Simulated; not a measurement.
Cl: several calculations on one system

**1. Relaxation**

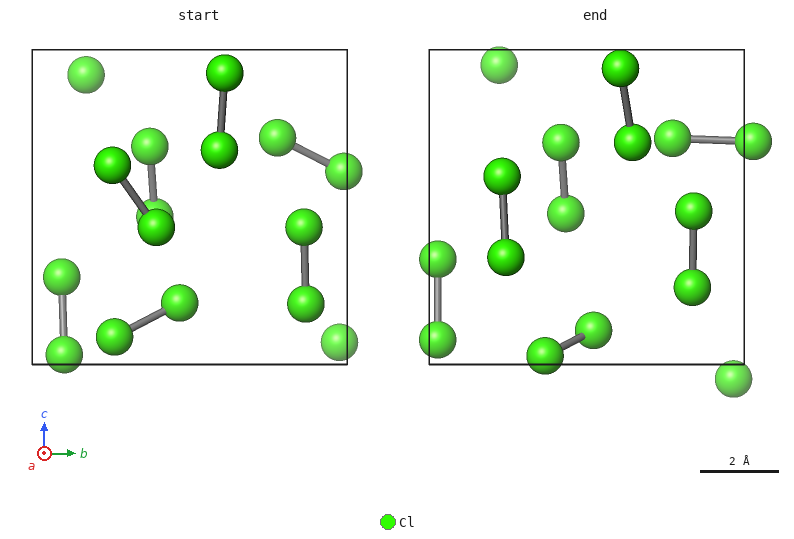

The structure of an amorphous cell of composition Cl before (left) and after (right) a relaxation, at one scale.

Style: ball-and-stick. Shown: the cell of the calculation, along the a axis.

The cell holds 8 Cl2. The run prepares the start of a later molecular dynamics calculation, from a guessed geometry.

Computed with DFT PBE-D3(BJ), scalar-relativistic, plane waves, PAW.

Input file:
```yaml
crystal:
  lattice:
    - [8.143253, 0.0, 0.0]
    - [0.0, 8.143253, 0.0]
    - [0.0, 0.0, 8.143253]
  atoms:
    - { symbol: Cl, position: [0.5642248, 0.4680907, 0.195447] }
    - { symbol: Cl, position: [0.6467446, 0.2612113, 0.0876279] }
    - { symbol: Cl, position: [0.0503521, -0.024515, 1.0704391] }
    - { symbol: Cl, position: [0.0708197, 0.1707356, 0.919801] }
    - { symbol: Cl, position: [0.9897349, 0.6111893, 0.925527] }
    - { symbol: Cl, position: [0.9564136, 0.594392, 0.6809025] }
    - { symbol: Cl, position: [0.2907102, 0.9894852, 0.6131917] }
    - { symbol: Cl, position: [0.3640493, 0.778661, 0.7200005] }
    - { symbol: Cl, position: [0.7007642, 0.8627677, 0.436167] }
    - { symbol: Cl, position: [0.6589319, 0.8687293, 0.1923472] }
    - { symbol: Cl, position: [0.371956, 0.3733111, 0.6924729] }
    - { symbol: Cl, position: [0.2668831, 0.3891622, 0.4689958] }
    - { symbol: Cl, position: [0.965094, 0.2544944, 0.6325316] }
    - { symbol: Cl, position: [0.9104649, 0.3939134, 0.4355251] }
    - { symbol: Cl, position: [0.3401057, 0.0934884, 0.2777617] }
    - { symbol: Cl, position: [0.3612633, 0.1015239, 0.0313446] }
basis:
  ecutwfc: 420.0
kpoints:
  mp_grid: { grid: [1, 1, 1] }
hamiltonian:
  xc: pbe
  dispersion: d3bj
scf:
  occupations: { method: fermi_dirac, width: 0.05 }
  lower_state_search: "off"
relax:
  f_tol: 0.3
  max_steps: 15
  adjacent_minimum: "off"
```

Launched with:
```bash
dft run input.yaml --threads 1 --pin off --max-ram 3072MiB --backend cpu --events-out ev --progress --plain --runs-dir out
```

Q: What changed between the two?

A: Over 12 accepted moves (13 points after the start) the energy falls by 256 meV per atom. Largest force component: 1.9 eV/Å at the start, 0.28 eV/Å at the end. 1 step only repeated the SCF at the same geometry. The largest move is that of Cl14, 1.48 Å along [1 −3 −2]. The lattice vectors keep their values. Some distances before and after: Cl6–Cl14 2.607 → 4.444 Å, Cl4–Cl16 2.596 → 3.807 Å, Cl6–Cl9 3.617 → 2.560 Å, Cl2–Cl16 2.703 → 3.538 Å. The run took 34 s on 1 thread of Arm Neoverse V1, on a shared host, peak memory 0.46 GiB.

Limits of the set-up: the periodic images lie only 8.1 Å apart, so the values are limited by the cell's size.

**2. Dynamics**

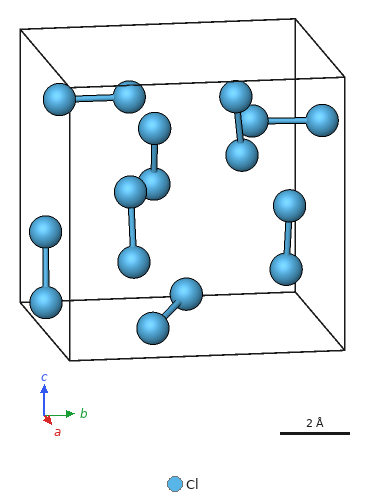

Starting frame of a dynamics run of a periodic cell with 8 Cl2 at 1.744 g/cm³. The picture is a ball-and-stick view of the simulation cell, seen slightly off an axis.

Theory: DFT PBE-D3(BJ), scalar-relativistic, plane waves, PAW.

Input
```yaml
crystal:
  lattice:
    - [8.143253, 0.0, 0.0]
    - [0.0, 8.143253, 0.0]
    - [0.0, 0.0, 8.143253]
  atoms:
    - { symbol: Cl, position: [0.45770889, 0.52153768, 0.10835661] }
    - { symbol: Cl, position: [0.63800186, 0.36768128, 0.02750564] }
    - { symbol: Cl, position: [-0.01854235, -0.03388796, 0.95412401] }
    - { symbol: Cl, position: [-0.03124084, 0.22194719, 0.95079084] }
    - { symbol: Cl, position: [0.98285096, 0.6070965, 0.94017422] }
    - { symbol: Cl, position: [0.89267177, 0.64561266, 0.70528593] }
    - { symbol: Cl, position: [0.38220712, 1.02886373, 0.70841861] }
    - { symbol: Cl, position: [0.39019309, 0.77282089, 0.7181944] }
    - { symbol: Cl, position: [0.77577856, 0.83964284, 0.48729571] }
    - { symbol: Cl, position: [0.7288582, 0.83549698, 0.24511409] }
    - { symbol: Cl, position: [0.3923531, 0.41814029, 0.70479962] }
    - { symbol: Cl, position: [0.29275258, 0.43343163, 0.47936579] }
    - { symbol: Cl, position: [0.9444559, 0.23117264, 0.59732956] }
    - { symbol: Cl, position: [0.94489583, 0.24330646, 0.34033378] }
    - { symbol: Cl, position: [0.36181245, 0.02717351, 0.33444299] }
    - { symbol: Cl, position: [0.37375518, 0.02660418, 0.07855081] }
basis:
  ecutwfc: 420.0
kpoints:
  mp_grid: { grid: [1, 1, 1] }
hamiltonian:
  xc: pbe
  dispersion: d3bj
scf:
  occupations: { method: fermi_dirac, width: 0.05 }
  lower_state_search: "off"
md:
  timestep: 2
  n_steps: 260
  ensemble: nvt_langevin
  temperature: 300.0
  initial_velocities: maxwell_boltzmann
  seed: 616450
  friction: 0.02
```

Launched with:
```bash
dft run input.yaml --threads 1 --pin off --max-ram 3072MiB --backend cpu --events-out ev --progress --plain --runs-dir out
```

Q: What does the trajectory do?

A: Over the second half the temperature averages 300 K (spread ±56 K). The potential energy in the second half lies on average 2.2 meV per atom below the first frame. Root-mean-square distances from the starting positions over the second half, with the common drift of all atoms taken out: Cl 0.44 Å. The heavy atoms stay within a fraction of a molecule's size of their starting places; so short a run doesn't tell a liquid from a solid.

Along the run (each row but the first and the last is the mean over the interval that it begins):

```
time (fs)  potential energy (meV/atom)  T (K)
      0.0                          0.0    281
     52.0                         19.7    263
    104.0                          2.3    381
    156.0                        -13.2    288
    208.0                        -13.5    300
    260.0                         -2.4    305
    312.0                          1.1    272
    364.0                         -2.4    337
    416.0                         -9.1    300
    468.0                          1.4    283
    520.0                          3.7    413
```

The paths of the atoms:

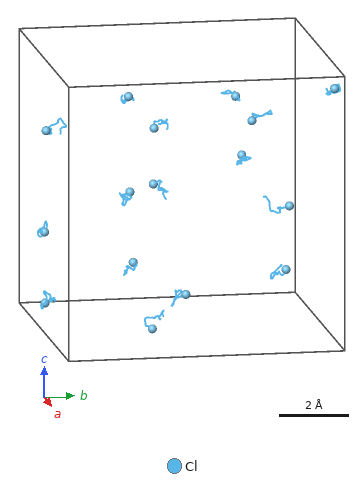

Limits of the set-up: the periodic images lie only 8.1 Å apart, so the values are limited by the cell's size.

**3. Dynamics**

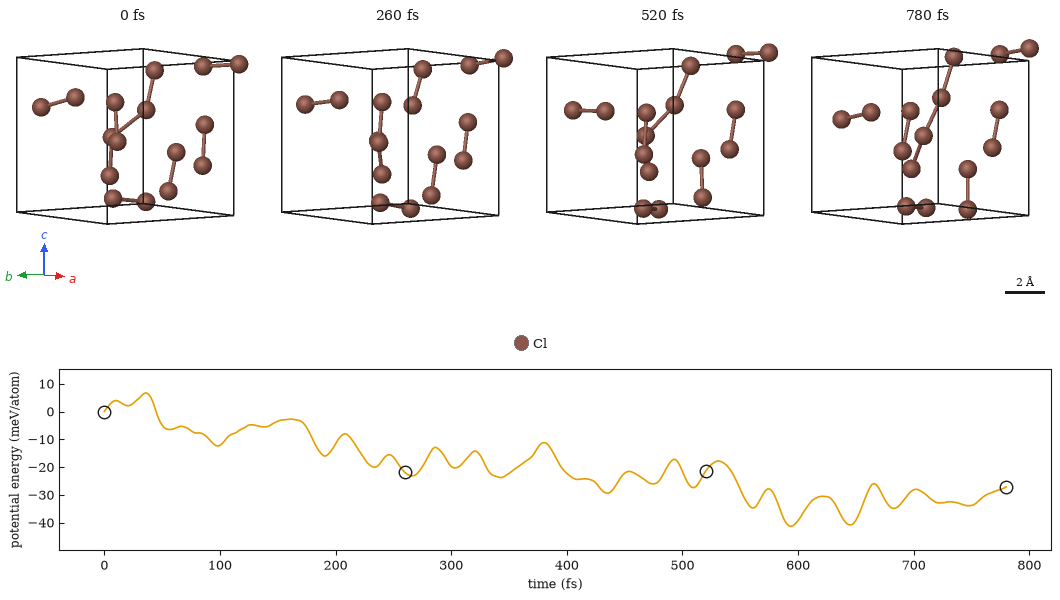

Molecular dynamics of a periodic cell with 8 Cl2 at 1.744 g/cm³, 780 fs long. It starts from the last geometry of an earlier run, with fresh velocities. Frames and the history of the run. A ball-and-stick model of the simulation cell, seen from a free direction.

Method: DFT PBE-D3(BJ), scalar-relativistic, plane waves, PAW. Settings: plane-wave cutoff 420 eV; k-point mesh 1 × 1 × 1; Fermi-Dirac smearing 0.05 eV; Langevin thermostat (NVT); set temperature 300 K; time step 2 fs; friction 0.01 per fs.

> Describe the run.

The mean temperature in the second half is 289 K (standard deviation 59 K). The potential energy still changes at the end, so equilibrium isn't shown. The potential energy in the second half lies on average 28.7 meV per atom below the first frame. In the second half of the run the atoms are, in the root-mean-square, this far from where they began (common drift taken out): Cl 0.69 Å. The heavy atoms stay within a fraction of a molecule's size of their starting places; so short a run doesn't tell a liquid from a solid.

Limits of the set-up: the periodic images lie only 8.1 Å apart, so the values are limited by the cell's size.
